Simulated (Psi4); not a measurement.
Coordinates of C₃H₂O (2-cyclopropen-1-one), SMILES O=c1cc1 (Å):

```xyz
6

O     -0.0195    -1.8717     0.8568
C     -0.0081    -0.7756     0.3550
C      0.5953     0.2346    -0.4684
C     -0.5874     0.5180     0.1239
H      1.3752     0.6436    -1.1279
H     -1.3550     1.2979     0.2392
```

Unscaled harmonic wavenumbers and double-harmonic intensities, SVWN-RPA/aug-cc-pVDZ with Psi4, at a geometry relaxed at this level, isolated molecule.

### Which lines are the most intense, and is the structure a minimum?

The most intense lines lie at 1949.5 cm⁻¹ (628.1 km/mol), 713.6 cm⁻¹ (43.4 km/mol) and 789.9 cm⁻¹ (41.3 km/mol). It has no imaginary mode, so it is a minimum.

```
  cm⁻¹  km/mol
 417.2    16.4
 500.7     1.0
 713.6    43.4
 789.9    41.3
 820.2     0.9
 914.1     0.0
1013.0     5.2
1109.3    12.4
1546.2    11.3
1949.5   628.1
3111.3     1.0
3146.1     1.6
```

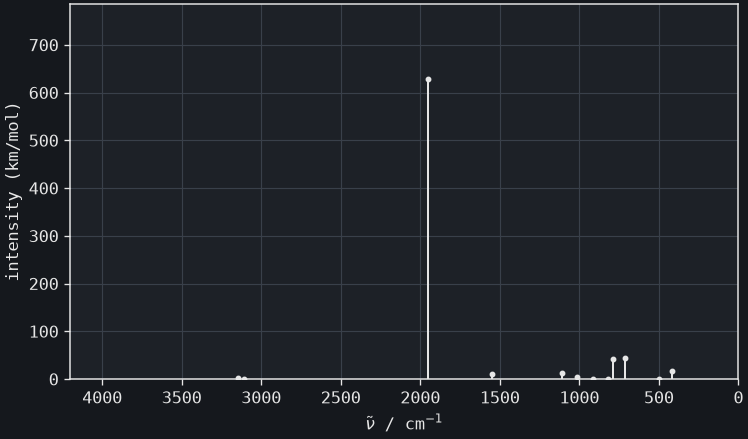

Caveats: double-zeta basis.

Timing: the Psi4 run behind this (6 atoms in its input) took 83 s of wall time on one thread of Intel Xeon 6975P-C (Granite Rapids). Command: `psi4 calc.dat calc.out -n 1`. The host was shared with other jobs.
